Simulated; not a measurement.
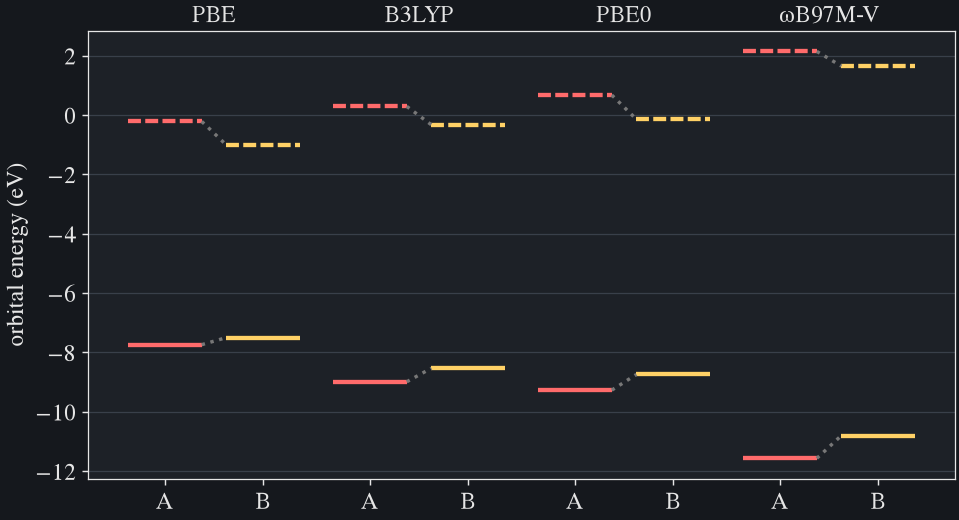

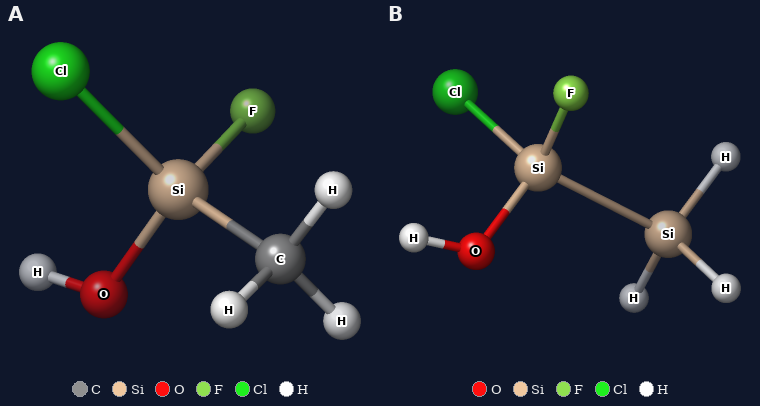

One change: A, CH₄ClFOSi (SMILES C[Si@](O)(F)Cl), becomes B, Si₂H₄OClF (SMILES O[Si@@](F)([SiH3])Cl). CH₃ on Si is replaced by SiH₃. HOMO (solid) and LUMO (dashed) computed in def2-TZVPP at PBE0-D4/def2-TZVP geometries, both minima by their frequencies, gas phase. Empty levels above zero depend strongly on the basis.

Q: What does the change do to HOMO and LUMO?

A: PBE: the HOMO rises by 0.24 eV, the LUMO falls by 0.79 eV, and the separation goes from 7.52 to 6.49 eV. B3LYP: the HOMO rises by 0.46 eV, the LUMO falls by 0.62 eV, and the separation goes from 9.28 to 8.20 eV. PBE0: the HOMO rises by 0.53 eV, the LUMO falls by 0.82 eV, and the separation goes from 9.95 to 8.60 eV. ωB97M-V: the HOMO rises by 0.77 eV, the LUMO falls by 0.50 eV, and the separation goes from 13.71 to 12.45 eV.

Q: Do the functionals agree on the effect?

A: They agree on the direction for both levels; the HOMO shift lies between 0.24 and 0.77 eV and the LUMO shift between −0.82 and −0.50 eV, while the separations themselves differ by up to 6.2 eV between functionals.
